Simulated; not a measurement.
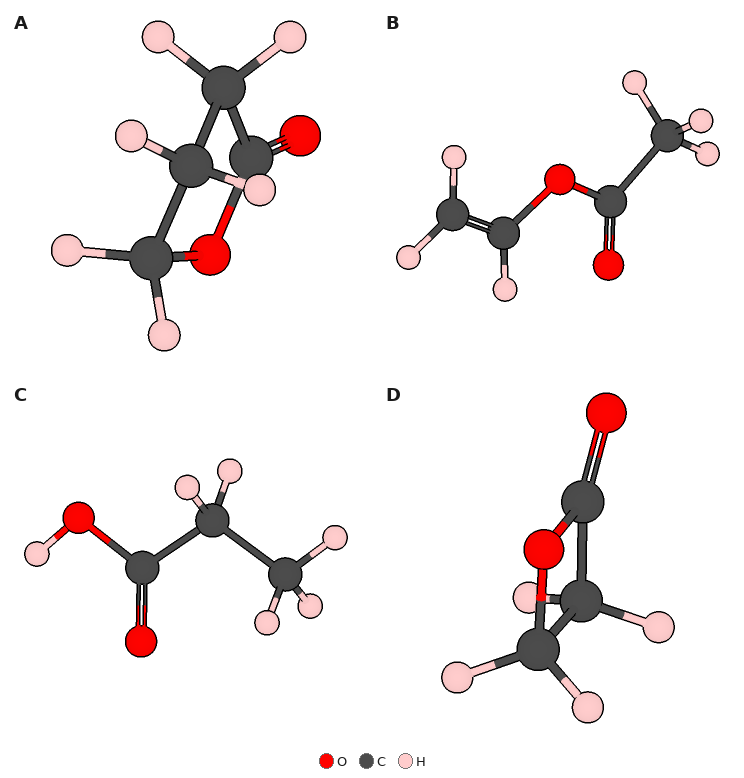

Source: calculation with the program.

### Which panel belongs to which SMILES?
(1) O=C1CCO1
(2) O=C1CCCO1
(3) CCC(=O)O
(4) C=COC(C)=O

A is (2), B is (4), C is (3), D is (1).

Cost: 4 timed runs behind this (inputs of 9 to 12 atoms) needed 2.3 to 68 s of wall time each, on 4 threads of Arm Neoverse N1 or Arm Neoverse V1. The hosts were shared with other jobs. The program was a development build.
